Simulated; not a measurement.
# Ga2PN: the cell at several levels of theory

How does the equilibrium cell of Ga2PN as one 8-atom ordering (Pmn2_1) on the wurtzite lattice depend on the functional? It is relaxed with PBE and r2SCAN. This is a trial cell built on a prototype, not taken from a measured structure, and it needn't be the compound's ground state.

Program: an electronic-structure code. PAW datasets, plane waves, zero pressure. (Calculated; spin-unpolarised; the phase may be known or hypothetical.)

## (1) Starting point

This is the cell as the run starts from it, not yet at rest; its lengths are not the crystal's.

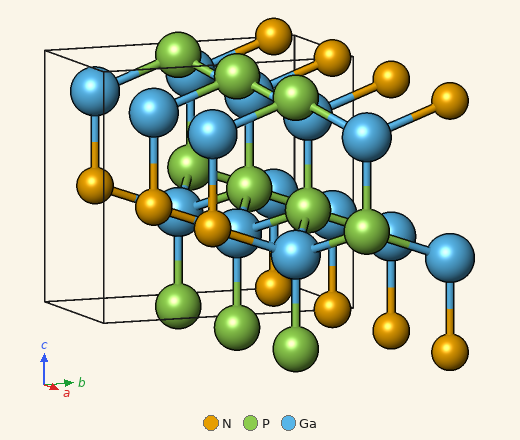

The structure, slightly off an axis: nitrogen amber, phosphorus green, gallium blue. 3×1×1 cells are drawn.

The structure in full:

```cif
data_structure
_symmetry_space_group_name_H-M 'Pmn2_1'
_symmetry_Int_Tables_number 31
_cell_length_a 3.3273
_cell_length_b 5.7631
_cell_length_c 5.4335
_cell_angle_alpha 90.000
_cell_angle_beta 90.000
_cell_angle_gamma 90.000
_cell_volume 104.19
loop_
_atom_site_label
_atom_site_type_symbol
_atom_site_symmetry_multiplicity
_atom_site_Wyckoff_symbol
_atom_site_fract_x
_atom_site_fract_y
_atom_site_fract_z
_atom_site_occupancy
N1 N 2 a 0.00000 0.91667 0.00000 1
P1 P 2 a 0.50000 0.41667 0.00000 1
Ga1 Ga 2 a 0.00000 0.91667 0.37500 1
Ga2 Ga 2 a 0.50000 0.41667 0.37500 1
```

## (2) Relaxing with PBE

Contents of input.yaml:

```yaml
crystal:
  lattice:
    - [3.3273052169, 0.0, 0.0]
    - [0.0, 5.763061688, 0.0]
    - [0.0, 0.0, 5.4334894193]
  atoms:
    - { symbol: "N", position: [0.0, 0.9166666667, 0.0] }
    - { symbol: P, position: [0.5, 0.4166666667, 0.0] }
    - { symbol: "N", position: [0.5, 0.0833333333, 0.5] }
    - { symbol: P, position: [0.0, 0.5833333333, 0.5] }
    - { symbol: Ga, position: [0.0, 0.9166666667, 0.375] }
    - { symbol: Ga, position: [0.5, 0.4166666667, 0.375] }
    - { symbol: Ga, position: [0.5, 0.0833333333, 0.875] }
    - { symbol: Ga, position: [0.0, 0.5833333333, 0.875] }
kpoints:
  mp_grid: { grid: [8, 4, 4] }
hamiltonian:
  xc: pbe
scf:
  occupations: { method: fermi_dirac, width: 0.02 }
relax:
  f_tol: 0.005
  cell: {}
output:
  write_density: true
  write_potential: true
  elf: true
  volumetric_format: npy
```

On the command line:

```
> dft run input.yaml --threads 2 --pin off --max-ram 18432MiB --backend cpu --events-out ev --progress --plain --runs-dir out
```

The program printed:

```text
Engine: dft, x86_64-unknown-linux-gnu
Pseudopotentials: kind: paw
Pseudopotential: N, paw, valence charge 5, recommended cutoff 420 eV (normal), N.paw
Pseudopotential: P, paw, valence charge 5, recommended cutoff 420 eV (normal), P.paw
Pseudopotential: Ga, paw, valence charge 13, recommended cutoff 420 eV (normal), Ga.paw
Functional definition: PBE
  parameter kappa = 0.804
  parameter beta = 0.06672455060314922
  exchange = pbe_x(kappa = kappa, mu = beta*pi^2/3)
  correlation = pbe_c(beta = beta)
Crystal: 8 atoms, lattice volume = 104.190 Å³
Basis set: ecut = 420 eV, 2055 PW (Γ), exchange–correlation on 48×80×80 points (8 copies of the dense FFT grid, shifted against one another)
Bands: 44, of which v1, the nominal top of the filled ones, is band 36 counted from 1 (35 counted from 0)
Symmetry: 4 space group operations
Space group: Pmn21 (ITA 31), of the structure as read, at distance tolerance 4.7e-5 Å
k-points: 45 of 128 (time reversal used)
Non-local potential: N, projectors of the file, l = 0: 2, l = 1: 2, l = 2: 1
Non-local potential: P, projectors of the file, l = 0: 2, l = 1: 2, l = 2: 2
Non-local potential: Ga, projectors of the file, l = 0: 2, l = 1: 2, l = 2: 3, l = 3: 1
PAW form: soft (Blöchl's): semilocal exchange-correlation on the pseudo side does not see the compensation charge
PAW one-centre angular grid: N, 110 points (default); XC on 64 Gauss nodes
PAW one-centre angular grid: P, 110 points (default); XC on 64 Gauss nodes
PAW one-centre angular grid: Ga, 590 points (default); XC on 64 Gauss nodes
Initial density: superposition of atomic densities (neutral atoms: chi_scale 0, normalization atom), corrected by the library's trained network
Initial wavefunctions: pseudopotential atomic-orbital guess
Functional: x = pbe(κ = 0.804, μ = 0.2195149727645171), c = pbe(β = 0.06672455060314922)
SCF iter   1: F=—  HF=-17408.276170 eV  |F-HF|=—  |Δ(HF+E_count)|=         —  Δρ=3.72e-3  dr2=1.78e-2  ethr=1.77e-3  ⟨swp⟩=8.8  Hψ=9795  notcnv=0  defer=3
preconditioner: auto → Resta (q_TF=auto, 2.565 Å⁻¹)  ε∞=4.9  [insulator: Δε(μ)=1.354 eV  Ē_g=15.615 eV  σ=0.020 eV  W_gap=1.00  n_scr=38 (ndim 8)  ℏωp=30.9 eV  f_vac=0.004  D(μ)=0.00/eV (n_scr^D=0)  ε∞_Penn≈4.9]
SCF iter   2: F=—  HF=-17408.272932 eV  |F-HF|=—  |Δ(HF+E_count)|=   3.24e-3  Δρ=1.93e-3  dr2=3.24e-3  ethr=2.48e-5  ⟨swp⟩=3.3  Hψ=3980  notcnv=0  defer=125
SCF iter   3: F=—  HF=-17408.272291 eV  |F-HF|=—  |Δ(HF+E_count)|=   6.41e-4  Δρ=8.76e-4  dr2=9.49e-4  ethr=4.50e-6  ⟨swp⟩=2.8  Hψ=3933  notcnv=0  defer=125
SCF iter   4: F=—  HF=-17408.272100 eV  |F-HF|=—  |Δ(HF+E_count)|=   1.91e-4  Δρ=2.01e-4  dr2=3.60e-5  ethr=1.32e-6  ⟨swp⟩=2.0  Hψ=3286  notcnv=0  defer=125
SCF iter   5: F=—  HF=-17408.272127 eV  |F-HF|=—  |Δ(HF+E_count)|=   2.73e-5  Δρ=8.68e-5  dr2=5.65e-6  ethr=5.00e-8  ⟨swp⟩=2.4  Hψ=3498  notcnv=0  defer=125
SCF iter   6: F=—  HF=-17408.272125 eV  |F-HF|=—  |Δ(HF+E_count)|=   2.46e-6  Δρ=3.38e-5  dr2=9.30e-7  ethr=7.85e-9  ⟨swp⟩=2.0  Hψ=3483  notcnv=0  defer=125
SCF iter   7: F=—  HF=-17408.272125 eV  |F-HF|=—  |Δ(HF+E_count)|=   8.18e-8  Δρ=9.48e-6  dr2=1.06e-7  ethr=1.29e-9  ⟨swp⟩=2.0  Hψ=3489  notcnv=0  defer=125
SCF iter   8: F=-17408.272125 eV  HF=-17408.272125 eV  |F-HF|=1.92e-8  |Δ(HF+E_count)|=   9.84e-8  Δρ=4.05e-6  dr2=1.53e-8  ethr=1.39e-10  ⟨swp⟩=9.9  Hψ=12840  notcnv=0
SCF 1 converged in 8 iterations: F = -17408.272125 eV  dr2 = 1.53e-8
relax step   1: F+E_penalty+E_count = -17408.27212488 eV  Δ(F+E_penalty+E_count) = +0.000e0 eV  max|allowed force component| = 5.238e0 eV/Å  Δτ_max = 0.0000 Å  P = +42.907 GPa  Ω = 104.190 Å³  (8 SCF iters, dr2 threshold 1.00e-7 eV, accepted)
[... from here on, the SCF cycles and remarks between the steps are left out ...]
relax step   2: F+E_penalty+E_count = -17412.64401973 eV  Δ(F+E_penalty+E_count) = -4.372e0 eV  max|allowed force component| = 1.427e0 eV/Å  Δτ_max = 0.1646 Å  P = +9.255 GPa  Ω = 119.029 Å³  energy of the carried Pulay correction = -2.169e-2 eV  (8 SCF iters, dr2 threshold 8.00e-7 eV, accepted)
relax step   3: F+E_penalty+E_count = -17413.10762870 eV  Δ(F+E_penalty+E_count) = -4.636e-1 eV  max|allowed force component| = 3.534e-1 eV/Å  Δτ_max = 0.1301 Å  P = +1.238 GPa  Ω = 124.684 Å³  energy of the carried Pulay correction = -2.921e-2 eV  (8 SCF iters, dr2 threshold 8.00e-7 eV, accepted)
relax step   4: F+E_penalty+E_count = -17413.14553990 eV  Δ(F+E_penalty+E_count) = -3.791e-2 eV  max|allowed force component| = 1.575e-1 eV/Å  Δτ_max = 0.0206 Å  P = +0.327 GPa  Ω = 125.701 Å³  energy of the carried Pulay correction = -3.053e-2 eV  (6 SCF iters, dr2 threshold 8.00e-7 eV, accepted)
relax step   5: F+E_penalty+E_count = -17413.15017874 eV  Δ(F+E_penalty+E_count) = -4.639e-3 eV  max|allowed force component| = 1.740e-2 eV/Å  Δτ_max = 0.0138 Å  P = -0.068 GPa  Ω = 126.171 Å³  energy of the carried Pulay correction = -3.113e-2 eV  (6 SCF iters, dr2 threshold 8.00e-7 eV, accepted)
relax step   6: F+E_penalty+E_count = -17413.15053692 eV  Δ(F+E_penalty+E_count) = -3.582e-4 eV  max|allowed force component| = 9.584e-3 eV/Å  Δτ_max = 0.0033 Å  P = +0.051 GPa  Ω = 126.037 Å³  energy of the carried Pulay correction = -3.096e-2 eV  (5 SCF iters, dr2 threshold 8.73e-8 eV, accepted)
relax step   7: F+E_penalty+E_count = -17413.15049286 eV  Δ(F+E_penalty+E_count) = +4.406e-5 eV  max|allowed force component| = 8.692e-4 eV/Å  Δτ_max = 0.0008 Å  P = +0.004 GPa  Ω = 126.089 Å³  energy of the carried Pulay correction = -3.103e-2 eV  (5 SCF iters, dr2 threshold 1.55e-8 eV, accepted)
relax step   8: F+E_penalty+E_count = -17413.22530402 eV  Δ(F+E_penalty+E_count) = -7.481e-2 eV  max|allowed force component| = 7.740e-3 eV/Å  Δτ_max = 0.0000 Å  P = +0.750 GPa  Ω = 126.089 Å³  stress off target by 8.79e-1 GPa  SCF on the basis re-selected at this cell (its energy is not comparable with the rows above)  (9 SCF iters)
relax step   9: F+E_penalty+E_count = -17413.22611529 eV  Δ(F+E_penalty+E_count) = -8.113e-4 eV  max|allowed force component| = 1.641e-2 eV/Å  Δτ_max = 0.0031 Å  P = -0.014 GPa  Ω = 126.998 Å³  energy of the carried Pulay correction = -1.173e-3 eV  (6 SCF iters, dr2 threshold 8.00e-7 eV, accepted)
relax step  10: F+E_penalty+E_count = -17413.22625050 eV  Δ(F+E_penalty+E_count) = -1.352e-4 eV  max|allowed force component| = 1.598e-3 eV/Å  Δτ_max = 0.0017 Å  P = +0.002 GPa  Ω = 126.965 Å³  energy of the carried Pulay correction = -1.128e-3 eV  (5 SCF iters, dr2 threshold 2.56e-8 eV, accepted)
relax step  11: F+E_penalty+E_count = -17413.22731337 eV  Δ(F+E_penalty+E_count) = -1.063e-3 eV  max|allowed force component| = 1.612e-3 eV/Å  Δτ_max = 0.0000 Å  P = +0.002 GPa  Ω = 126.965 Å³  stress off target by 8.96e-3 GPa  SCF on the basis re-selected at this cell (its energy is not comparable with the rows above)  (6 SCF iters)
basis re-selected at this cell: Δ(F+E_penalty+E_count) = -1.063e-3 eV, ΔP = -0.000 GPa vs the last step (what re-selecting the basis moved, of the pressure what is left beyond the Pulay correction that the steps carried, after the strain that the cell walked since its last selection, with what the two solves' SCF thresholds leave and, on support functions, any second-order correction that the steps lacked; it is no measure of the basis error at this ecutwfc). This SCF's stress stands 8.96e-3 GPa from its target on what of the cell is left free (relax.cell.stress_tol is 5.00e-2 GPa) and its largest allowed force component is 1.61e-3 eV/Å (relax.f_tol is 5.00e-3 eV/Å): within both
SCF converged after 6 iterations
Free energy (F): -17413.227313 eV
Harris-Foulkes:  -17413.227313 eV  (|F-HF|=8.00e-11)
Internal energy: -17413.226977 eV  (E = F + TS)
E sigma→0 (E₀):  -17413.227145 eV
Entropy (-TS):   -0.000337 eV (-0.042 meV/atom)
Fermi energy:    9.160880 eV
--- Per-component energies (eV) ---
  E_band       = -163.573886
  E_kinetic    = 859.988832
  E_local      = -8610.091269  (includes V_loc(G=0)·N_el)
  E_nonlocal   = 1866.428975
  E_hartree    = 3968.095713
  E_xc         = -517.177547
  E_vxc        = -503.609104  (∫ρ·V_xc dr)
  E_paw        = -9356.847769  (= ΣΔE_a)
  E_vpaw       = -1712.482508  (= ΣTr[D̂ρ^β])
  E_aug_tail   = -0.000318  (compensation charges beyond the density's cutoff)
  E_ewald      = -5623.623594
  E_smearing   = -0.000337  (= −TS)
  E_closure    = -0.000000  (closes the sum)
  Σ components = -17413.227313   (vs F -17413.227313, Δ=0.00e0)
--- Forces (eV/Å), atoms counted from 1 ---
  atom   1  N     -0.00000000     0.00039841    -0.00161219
  atom   2  P     -0.00000000     0.00152411     0.00036817
  atom   3  N     -0.00000000    -0.00039841    -0.00161219
  atom   4  P      0.00000000    -0.00152411     0.00036817
  atom   5  Ga     0.00000000     0.00137657     0.00114422
  atom   6  Ga    -0.00000000     0.00079571     0.00009984
  atom   7  Ga     0.00000000    -0.00137657     0.00114422
  atom   8  Ga    -0.00000000    -0.00079571     0.00009984
  max |Σ_I F_I| component: 8.42e-8 eV/Å
--- Stress (GPa, compression-positive) ---
       -0.005999       0.000000       0.000000
        0.000000       0.002134       0.000000
        0.000000       0.000000       0.008959
  P = ⅓ Tr σ = 0.0017 GPa (0.017 kbar)
--- Band table (eV; the first three rows and the last of 45) ---
  k-point 0: bands = ["-7.4207", "-7.2509", "-6.4181", "-6.3804", "-6.3692", "-6.3395", "-6.3308", "-6.2956", "-6.2863", "-6.2671", "-6.2132", "-6.1284", "-6.0493", "-6.0161", "-5.9649", "-5.9458", "-5.8955", "-5.8847", "-5.8754", "-5.8569", "-5.7036", "-4.6706", "-3.2044", "-1.3441", "1.1348", "1.4082", "2.5722", "3.9536", "4.9821", "5.4295", "6.2604", "6.6012", "7.5734", "7.5743", "7.8069", "8.6432", "9.1915", "9.7457", "11.0800", "12.8721", "13.2847", "13.5869", "14.0207", "14.3562"]
[... 3 lines left out ...]
--- Relaxed structure (9 steps of the walk, 9 accepted, 2 SCFs on fresh bases) ---
  F+E_penalty+E_count = -17413.22731337 eV   max|allowed force component| = 1.612e-3 eV/Å   (the final SCF, on the basis selected at the relaxed cell)
  cell:  # Å, volume = 126.9653 Å³
    - [3.5322998942689954, 0.0, 0.0]
    - [0.0, 6.224268940006906, 0.0]
    - [0.0, 0.0, 5.774830428960291]
  atoms:
    - { symbol: N, position: [3.617660950153221e-36, 0.9326319708865412, -0.008648048891373135] }
    - { symbol: P, position: [0.5, 0.405587958845043, 0.006593609802903063] }
    - { symbol: N, position: [0.5, 0.06736802911345857, 0.4913519511086267] }
    - { symbol: P, position: [1.0852982850459665e-35, 0.5944120411549569, 0.506593609802903] }
    - { symbol: Ga, position: [3.617660950153221e-36, 0.9440177878917083, 0.3460880426822706] }
    - { symbol: Ga, position: [0.5, 0.3757323248828229, 0.40596639640619947] }
    - { symbol: Ga, position: [0.5, 0.05598221210829139, 0.8460880426822708] }
    - { symbol: Ga, position: [-2.532362665107255e-35, 0.6242676751171771, 0.9059663964061992] }
```

Wall time 85 s (2 threads of AMD EPYC 7R13 (Zen 3), shared host); peak memory 0.66 GiB.

Ionic steps:

| step | energy change (meV/atom) | largest force (eV/Å) | pressure (GPa) | volume (Å³/atom) |
| --- | --- | --- | --- | --- |
| 1 | 0.0 | 5.2382 | 42.91 | 13.024 |
| 2 | -546.5 | 1.4271 | 9.25 | 14.879 |
| 3 | -604.4 | 0.3534 | 1.24 | 15.586 |
| 4 | -609.2 | 0.1575 | 0.33 | 15.713 |
| 5 | -609.8 | 0.0174 | -0.07 | 15.771 |
| 6 | -609.8 | 0.0096 | 0.05 | 15.755 |
| 7 | -609.8 | 0.0009 | 0.00 | 15.761 |
| 8 | -619.1 | 0.0077 | 0.75 | 15.761 |
| 9 | -619.2 | 0.0164 | -0.01 | 15.875 |
| 10 | -619.3 | 0.0016 | 0.00 | 15.871 |
| 11 | -619.4 | 0.0016 | 0.00 | 15.871 |

Steps 8, 11 solve the same cell on a plane-wave basis chosen anew, so the energy can jump there without a move.

The table lists every geometry solved, with passes on a fresh basis, whose energies don't compare exactly with the rows above.

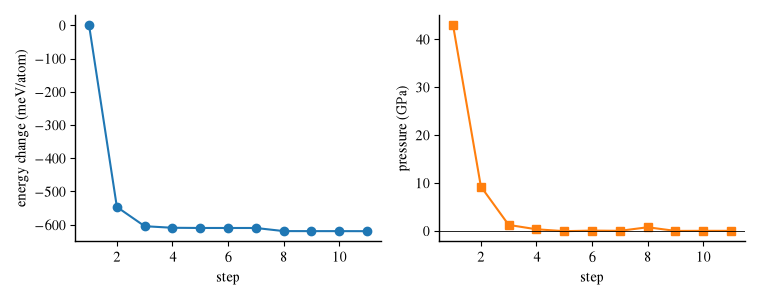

Energy and pressure along the relaxation.

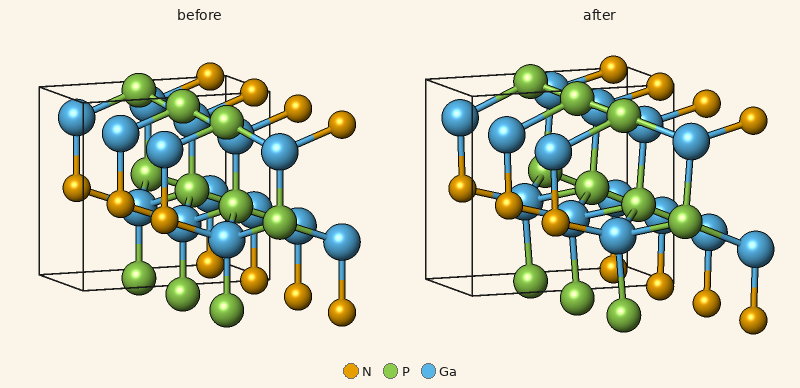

The cell before (left) and after (right), drawn at the same scale.

```
                       before   after    change
                a (Å)   3.327   3.532   +6.16 %
                b (Å)   5.763   6.224   +8.00 %
                c (Å)   5.433   5.775   +6.28 %
     volume (Å³/atom)  13.024  15.871  +21.86 %
shortest distance (Å)   2.038   1.982   -2.74 %
          space group  Pmn2_1  Pmn2_1      same
```

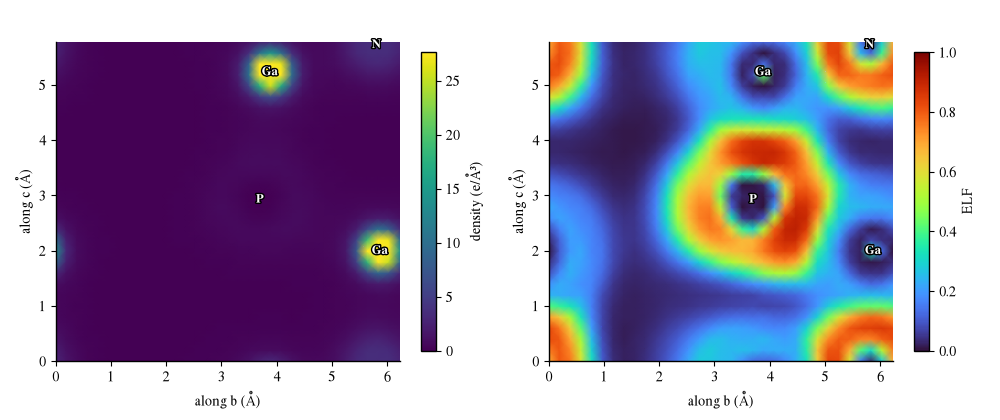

Density (left) and ELF (right) in a lattice plane of the grid's cell (edges 6.22 and 5.77 Å, at 0.000 of the third edge), which holds N and P and Ga. Only atoms in the plane are labelled; the density scale stops at 27.62 e/Å³. Both are smooth fields of the valence electrons: close to the nuclei they are not physical.

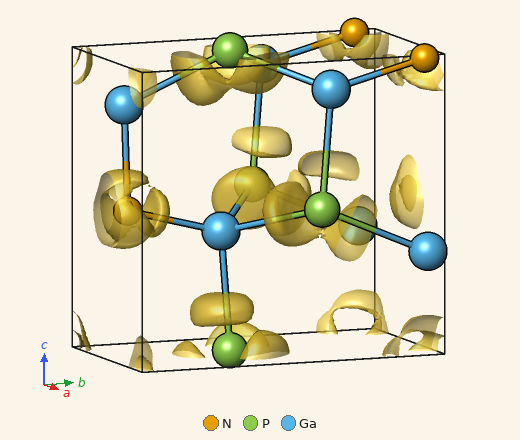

Surface of ELF = 0.80, drawn in one cell.

Maxima of ELF outside the ion cores: 0.92 on the P–Ga line, 1.0 Å from P; 0.86 on the N–Ga line, 0.7 Å from N; 0.84 in the shell around N, 0.6 Å from N.

(Part 1 of 2 ends here.)
